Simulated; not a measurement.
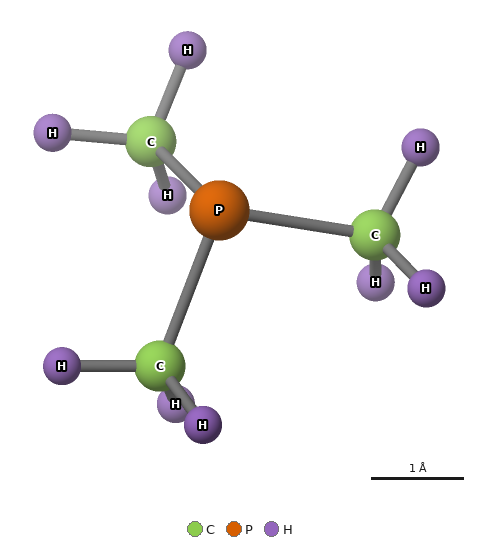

Fig. 1: The structure as given in the input (ball-and-stick view, seen at a tilt). Bond lengths as drawn: C–H 1.09 Å and C–P 1.84 Å.

Geometry relaxation of C3H9P (charge +1)

The run: geometry relaxation of C3H9P, charge +1, multiplicity 2. Method and program: wB97X-V/def2-SVP, UKS.

The geometry comes from this level: PBE0-D4/def2-TZVP.

## The input
```yaml
crystal:
  periodic: [false, false, false]
  atoms:
    - {symbol: C, position_ang: [-0.507790, 1.424650, -0.580040]}
    - {symbol: P, position_ang: [0.643680, -0.007310, -0.657580]}
    - {symbol: C, position_ang: [1.189840, -0.047290, 1.098130]}
    - {symbol: C, position_ang: [-0.581430, -1.378500, -0.620880]}
    - {symbol: H, position_ang: [-1.049120, 1.509250, -1.524840]}
    - {symbol: H, position_ang: [0.063540, 2.345260, -0.442500]}
    - {symbol: H, position_ang: [-1.231580, 1.332100, 0.235540]}
    - {symbol: H, position_ang: [0.346870, -0.034330, 1.795870]}
    - {symbol: H, position_ang: [1.781570, -0.947920, 1.275770]}
    - {symbol: H, position_ang: [1.829630, 0.814300, 1.301040]}
    - {symbol: H, position_ang: [-0.059240, -2.331710, -0.513300]}
    - {symbol: H, position_ang: [-1.127530, -1.405300, -1.566340]}
    - {symbol: H, position_ang: [-1.298440, -1.273200, 0.199130]}
basis:
  gaussian:
    orbitals: def2-SVP
hamiltonian:
  xc: {name: wB97X-V}
total_charge: 1
magnetization:
  spin_polarized: true
  initial_magnetization: 1
relax: {}
```

Hardware: 1 thread of Arm Neoverse V1, 24 GiB of memory available, shared host.

Launched with:
```bash
dft run job.yaml --threads 1 --pin off --max-ram 3480MiB --events-out events.jsonl --progress --plain --runs-dir runs
```

## Output
```
The last accepted step is kept in runs//last_step.txt (removed where the run ends without a failure and the disk answers)
Functional definition: wB97X-V
  name "wB97X-V"
  parameter omega = 0.3/bohr
  parameter cx = 0.167
  parameter cx1 = 0.603
  parameter cx2 = 1.194
  parameter css0 = 0.556
  parameter css1 = -0.257
  parameter cos0 = 1.219
  parameter cos1 = -1.850
  parameter b = 6.0
  parameter c = 0.01
  exchange = spin_sum(e_x_unif_sr(omega)*poly(b97_u_x, 1 - cx, cx1, cx2)) + cx*exact_x_sr(omega) + exact_x_lr(omega)
  correlation = spin_sum(e_c_pw_same_spin*poly(b97_u_same, css0, css1))
      + integral(e_c_pw_opposite_spin*poly(b97_u_opposite, cos0, cos1)) + vv10(b, c)
1166 factors; integrals over basis functions are off by at most 3.2e-4 eV
390 factors; integrals over basis functions are off by at most 3.7e-7 eV
mean field evaluation 1: about -12523.5996 eV, gradient 3.9e1 eV
mean field evaluation 2: about -12526.9622 eV, gradient 2.8e1 eV
mean field evaluation 4: about -12530.7877 eV, gradient 5.0e-1 eV
mean field evaluation 8: about -12530.8086 eV, gradient 5.1e-2 eV
mean field evaluation 16: about -12530.8087 eV, gradient 7.0e-5 eV
mean field -12530.80866480 eV, -460.4987247441 hartree, gradient 7.0e-5 eV, S^2 0.751892; 0 other end points of the search recorded, 0 dependent functions left out
the calculation of the forces begins
reference -12530.80866335 eV, -460.4987246911 hartree; 21, 20 occupied and 84, 85 virtual orbitals, 1166 factors
relax step   1: F+E_penalty+E_count = -12530.80866480 eV  Δ(F+E_penalty+E_count) = +0.000e0 eV  max|allowed force component| = 3.309e0 eV/Å  Δτ_max = 0.0000 Å  (29 SCF iters, accepted)
these checks for a lower state are left out or cut short: starts, cluster_reference, orbital_swaps, neighbouring_geometries, increment
1166 factors; integrals over basis functions are off by at most 2.8e-4 eV
390 factors; integrals over basis functions are off by at most 3.8e-7 eV
mean field -12531.45322138 eV, -460.5224117615 hartree, gradient 7.8e-6 eV, S^2 0.751766; 0 other end points of the search recorded, 0 dependent functions left out
the calculation of the forces begins
reference -12531.45321995 eV, -460.5224117092 hartree; 21, 20 occupied and 84, 85 virtual orbitals, 1166 factors
relax step   2: F+E_penalty+E_count = -12531.45322138 eV  Δ(F+E_penalty+E_count) = -6.446e-1 eV  max|allowed force component| = 6.300e-1 eV/Å  Δτ_max = 0.1944 Å  (30 SCF iters, accepted)
these checks for a lower state are left out or cut short: starts, cluster_reference, orbital_swaps, neighbouring_geometries, increment
1166 factors; integrals over basis functions are off by at most 2.8e-4 eV
390 factors; integrals over basis functions are off by at most 3.8e-7 eV
mean field -12531.54037277 eV, -460.5256145163 hartree, gradient 7.2e-5 eV, S^2 0.751885; 0 other end points of the search recorded, 0 dependent functions left out
the calculation of the forces begins
reference -12531.54037133 eV, -460.5256144633 hartree; 21, 20 occupied and 84, 85 virtual orbitals, 1166 factors
relax step   3: F+E_penalty+E_count = -12531.54037277 eV  Δ(F+E_penalty+E_count) = -8.715e-2 eV  max|allowed force component| = 4.326e-1 eV/Å  Δτ_max = 0.1119 Å  (26 SCF iters, accepted)
these checks for a lower state are left out or cut short: starts, cluster_reference, orbital_swaps, neighbouring_geometries, increment
1166 factors; integrals over basis functions are off by at most 2.9e-4 eV
390 factors; integrals over basis functions are off by at most 3.8e-7 eV
mean field evaluation 32: about -12531.5803 eV, gradient 1.1e-1 eV
mean field -12531.59186967 eV, -460.5275069921 hartree, gradient 2.2e-5 eV, S^2 0.752082; 0 other end points of the search recorded, 0 dependent functions left out
the calculation of the forces begins
reference -12531.59186820 eV, -460.5275069382 hartree; 21, 20 occupied and 84, 85 virtual orbitals, 1166 factors
relax step   4: F+E_penalty+E_count = -12531.59186967 eV  Δ(F+E_penalty+E_count) = -5.150e-2 eV  max|allowed force component| = 9.826e-2 eV/Å  Δτ_max = 0.1332 Å  (28 SCF iters, accepted)
these checks for a lower state are left out or cut short: starts, cluster_reference, orbital_swaps, neighbouring_geometries, increment
1166 factors; integrals over basis functions are off by at most 2.9e-4 eV
390 factors; integrals over basis functions are off by at most 3.8e-7 eV
mean field -12531.59547114 eV, -460.5276393439 hartree, gradient 2.3e-5 eV, S^2 0.752140; 0 other end points of the search recorded, 0 dependent functions left out
the calculation of the forces begins
reference -12531.59546967 eV, -460.5276392898 hartree; 21, 20 occupied and 84, 85 virtual orbitals, 1166 factors
relax step   5: F+E_penalty+E_count = -12531.59547114 eV  Δ(F+E_penalty+E_count) = -3.601e-3 eV  max|allowed force component| = 5.929e-2 eV/Å  Δτ_max = 0.0353 Å  (26 SCF iters, accepted)
these checks for a lower state are left out or cut short: starts, cluster_reference, orbital_swaps, neighbouring_geometries, increment
1166 factors; integrals over basis functions are off by at most 2.9e-4 eV
390 factors; integrals over basis functions are off by at most 3.8e-7 eV
mean field -12531.59581119 eV, -460.5276518405 hartree, gradient 1.8e-5 eV, S^2 0.752122; 0 other end points of the search recorded, 0 dependent functions left out
the calculation of the forces begins
reference -12531.59580972 eV, -460.5276517865 hartree; 21, 20 occupied and 84, 85 virtual orbitals, 1166 factors
relax step   6: F+E_penalty+E_count = -12531.59581119 eV  Δ(F+E_penalty+E_count) = -3.400e-4 eV  max|allowed force component| = 7.667e-3 eV/Å  Δτ_max = 0.0086 Å  (25 SCF iters, accepted)
1166 factors; integrals over basis functions are off by at most 2.9e-4 eV
390 factors; integrals over basis functions are off by at most 3.8e-7 eV
mean field evaluation 64: about -12531.5958 eV, gradient 6.8e-5 eV
```

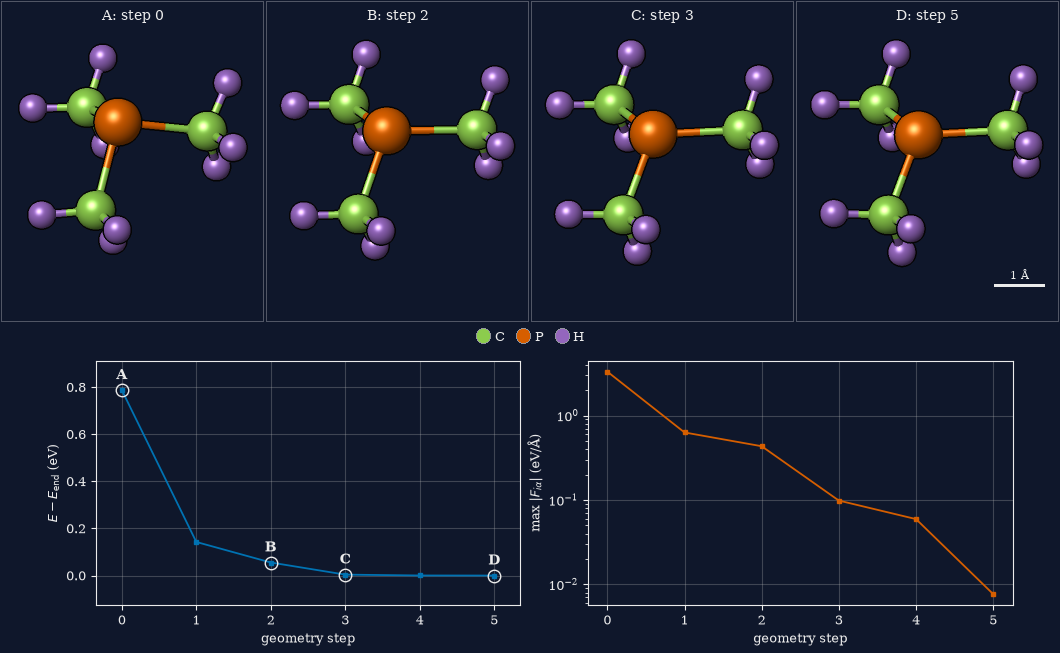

Fig. 2: Frames of the relaxation (ball-and-stick view, seen at a tilt) above the curves, on which the letters mark them (the first geometry is step 0 here and step 1 in the log).

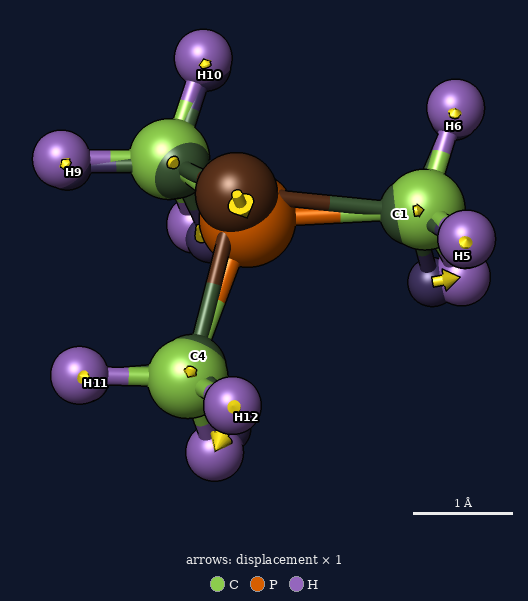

Fig. 3: Start (faint) and end (solid) with the displacements as yellow arrows, at true length (ball-and-stick view, seen at a tilt). The two geometries are laid on each other by the best rigid fit. P2 moves most after the best rigid fit: 0.41 Å. Largest moves by element: P 0.41 Å, H 0.30 Å, C 0.12 Å. Distances before and after: C1–P2 1.839 → 1.800 Å, C1–H7 1.094 → 1.106 Å, C1–H5 1.092 → 1.101 Å. Among the angles that change: C1–P2–C3 99.4° → 113.2°, P2–C1–H7 112.3° → 109.1°. After 5 geometry steps the energy has fallen by 0.787 eV. The largest force component goes from 3.3 to 0.0077 eV/Å. (Atoms are counted from 1 in the order of the input.)

```
mean field -12531.59581119 eV, -460.5276518405 hartree, gradient 1.8e-5 eV, S^2 0.752122; 1 other end points of the search recorded, 0 dependent functions left out
the calculation of the forces begins
reference -12531.59580972 eV, -460.5276517865 hartree; 21, 20 occupied and 84, 85 virtual orbitals, 1166 factors
Total energy: -12531.59580972 eV, -460.5276517865 hartree
Atom 0 at    -0.555109     1.526417    -0.609858 Å, force     0.002689    -0.007667     0.003130 eV/Å
Atom 1 at     0.360294    -0.004057    -0.368107 Å, force    -0.003802     0.000000     0.003922 eV/Å
Atom 2 at     1.263410    -0.050688     1.187848 Å, force    -0.006420     0.000282    -0.005901 eV/Å
Atom 3 at    -0.634166    -1.476556    -0.653738 Å, force     0.003123     0.007417     0.003364 eV/Å
Atom 4 at    -1.012740     1.535251    -1.611401 Å, force     0.000134     0.001805    -0.001561 eV/Å
Atom 5 at     0.122585     2.388460    -0.508859 Å, force     0.000164     0.001837    -0.001571 eV/Å
Atom 6 at    -1.350972     1.597615     0.154552 Å, force    -0.000179    -0.000036     0.000269 eV/Å
Atom 7 at     0.542222    -0.043914     2.026077 Å, force    -0.000259    -0.000019     0.000190 eV/Å
Atom 8 at     1.871919    -0.966935     1.240687 Å, force     0.002346    -0.000079     0.000587 eV/Å
Atom 9 at     1.919446     0.830180     1.267043 Å, force     0.002334    -0.000043     0.000607 eV/Å
Atom 10 at    -0.002640    -2.375568    -0.579300 Å, force     0.000061    -0.001770    -0.001593 eV/Å
Atom 11 at    -1.091578    -1.431676    -1.654408 Å, force     0.000040    -0.001800    -0.001658 eV/Å
Atom 12 at    -1.432671    -1.528528     0.109462 Å, force    -0.000232     0.000073     0.000215 eV/Å
Dipole moment:    -0.054036     0.000627     0.055193 e Å
```

## Trajectory as extended XYZ (Å, eV, eV/Å), 6 frames, from step=1 to step=6
```
13
Properties=species:S:1:pos:R:3:forces:R:3 step=1 energy=-12530.80867
C    -0.5078    1.4246   -0.5800    0.9716   0.5740  -1.4436
P     0.6437   -0.0073   -0.6576   -3.2395   0.0371   3.3092
C     1.1898   -0.0473    1.0981    1.6700  -0.0337  -0.7530
C    -0.5814   -1.3785   -0.6209    0.9398  -0.5810  -1.4619
H    -1.0491    1.5092   -1.5248   -0.2370   0.0953  -0.2704
H     0.0635    2.3453   -0.4425    0.1046   0.3510   0.0610
H    -1.2316    1.3321    0.2355    0.0410  -0.5063   0.3484
H     0.3469   -0.0343    1.7959   -0.5631   0.0192  -0.2487
H     1.7816   -0.9479    1.2758    0.1928  -0.2778   0.1544
H     1.8296    0.8143    1.3010    0.2073   0.2625   0.1627
H    -0.0592   -2.3317   -0.5133    0.0854  -0.3581   0.0505
H    -1.1275   -1.4053   -1.5663   -0.2413  -0.0741  -0.2728
H    -1.2984   -1.2732    0.1991    0.0683   0.4920   0.3641
13
Properties=species:S:1:pos:R:3:forces:R:3 step=2 energy=-12531.45322
C    -0.5247    1.4989   -0.6201    0.3959  -0.5574   0.0242
P     0.5077   -0.0058   -0.5187   -0.5636   0.0064   0.5758
C     1.2615   -0.0499    1.1457   -0.2658   0.0160  -0.6300
C    -0.6022   -1.4506   -0.6631    0.4243   0.5349   0.0397
H    -1.0693    1.5523   -1.5694   -0.0581   0.0028  -0.1456
H     0.0682    2.4069   -0.4630    0.0989   0.1213   0.0073
H    -1.2329    1.3610    0.2146   -0.1576   0.1911   0.0143
H     0.3801   -0.0354    1.8090    0.0689  -0.0052   0.2382
H     1.8358   -0.9694    1.3048    0.0918  -0.1271   0.0029
H     1.8849    0.8320    1.3306    0.0983   0.1221   0.0062
H    -0.0578   -2.3929   -0.5356    0.0929  -0.1261   0.0036
H    -1.1499   -1.4459   -1.6121   -0.0585   0.0042  -0.1455
H    -1.3013   -1.3014    0.1773   -0.1674  -0.1829   0.0090
13
Properties=species:S:1:pos:R:3:forces:R:3 step=3 energy=-12531.54037
C    -0.5379    1.5173   -0.6207    0.1727  -0.4326   0.1574
P     0.4485   -0.0051   -0.4582   -0.2823   0.0032   0.2884
C     1.2702   -0.0504    1.1666   -0.3427   0.0139  -0.3519
C    -0.6164   -1.4682   -0.6643    0.1946   0.4181   0.1695
H    -1.0495    1.5556   -1.5927   -0.0085  -0.0174  -0.0478
H     0.0882    2.4107   -0.4863    0.0454   0.0234   0.0047
H    -1.2861    1.4575    0.1950   -0.0094   0.1463  -0.1034
H     0.4414   -0.0385    1.9026    0.1652  -0.0055   0.0691
H     1.8604   -0.9700    1.2860    0.0213  -0.0430  -0.0182
H     1.9092    0.8320    1.3118    0.0235   0.0425  -0.0172
H    -0.0380   -2.3968   -0.5587    0.0445  -0.0257   0.0041
H    -1.1303   -1.4499   -1.6358   -0.0075   0.0189  -0.0471
H    -1.3597   -1.3941    0.1547   -0.0170  -0.1422  -0.1076
13
Properties=species:S:1:pos:R:3:forces:R:3 step=4 energy=-12531.59187
C    -0.5513    1.5267   -0.6141    0.0756  -0.0327  -0.0527
P     0.3749   -0.0042   -0.3830    0.0031   0.0000  -0.0032
C     1.2677   -0.0507    1.1841    0.0375   0.0002  -0.0902
C    -0.6303   -1.4770   -0.6580    0.0773   0.0301  -0.0516
H    -1.0253    1.5427   -1.6100    0.0653  -0.0097   0.0487
H     0.1144    2.3993   -0.5027   -0.0186  -0.0726  -0.0330
H    -1.3373    1.5747    0.1578   -0.0880   0.0219   0.0737
H     0.5290   -0.0430    2.0028   -0.0629   0.0002   0.0983
H     1.8720   -0.9709    1.2551   -0.0238   0.0678  -0.0396
H     1.9200    0.8335    1.2813   -0.0274  -0.0652  -0.0415
H    -0.0113   -2.3862   -0.5739   -0.0149   0.0747  -0.0307
H    -1.1049   -1.4383   -1.6530    0.0657   0.0047   0.0487
H    -1.4175   -1.5068    0.1137   -0.0889  -0.0193   0.0730
13
Properties=species:S:1:pos:R:3:forces:R:3 step=5 energy=-12531.59547
C    -0.5560    1.5276   -0.6098   -0.0181  -0.0341   0.0451
P     0.3555   -0.0040   -0.3632    0.0014   0.0000  -0.0014
C     1.2639   -0.0507    1.1892   -0.0593   0.0014   0.0044
C    -0.6351   -1.4777   -0.6538   -0.0162   0.0338   0.0462
H    -1.0107    1.5320   -1.6120   -0.0057   0.0185  -0.0231
H     0.1254    2.3858   -0.5086    0.0056   0.0270  -0.0121
H    -1.3544    1.6051    0.1522    0.0158  -0.0063  -0.0113
H     0.5478   -0.0441    2.0326    0.0085   0.0000  -0.0186
H     1.8708   -0.9675    1.2370    0.0270  -0.0098   0.0092
H     1.9184    0.8309    1.2634    0.0274   0.0081   0.0094
H     0.0003   -2.3731   -0.5790    0.0042  -0.0269  -0.0129
H    -1.0895   -1.4285   -1.6549   -0.0066  -0.0175  -0.0235
H    -1.4364   -1.5358    0.1070    0.0160   0.0058  -0.0113
13
Properties=species:S:1:pos:R:3:forces:R:3 step=6 energy=-12531.59581
C    -0.5551    1.5264   -0.6099    0.0027  -0.0077   0.0031
P     0.3603   -0.0041   -0.3681   -0.0038   0.0000   0.0039
C     1.2634   -0.0507    1.1878   -0.0064   0.0003  -0.0059
C    -0.6342   -1.4766   -0.6537    0.0031   0.0074   0.0034
H    -1.0127    1.5353   -1.6114    0.0001   0.0018  -0.0016
H     0.1226    2.3885   -0.5089    0.0002   0.0018  -0.0016
H    -1.3510    1.5976    0.1546   -0.0002   0.0000   0.0003
H     0.5422   -0.0439    2.0261   -0.0003   0.0000   0.0002
H     1.8719   -0.9669    1.2407    0.0023  -0.0001   0.0006
H     1.9194    0.8302    1.2670    0.0023   0.0000   0.0006
H    -0.0026   -2.3756   -0.5793    0.0001  -0.0018  -0.0016
H    -1.0916   -1.4317   -1.6544    0.0000  -0.0018  -0.0017
H    -1.4327   -1.5285    0.1095   -0.0002   0.0001   0.0002
```

## Key numbers

```tsv
quantity	value
outcome	converged
total energy	−460.527652 hartree
basis functions	105
largest force	0.009 eV/Å
⟨S²⟩	0.752
SCF solution under orbital rotations	stable
wall time	2.5 min
peak memory	0.47 GiB
```
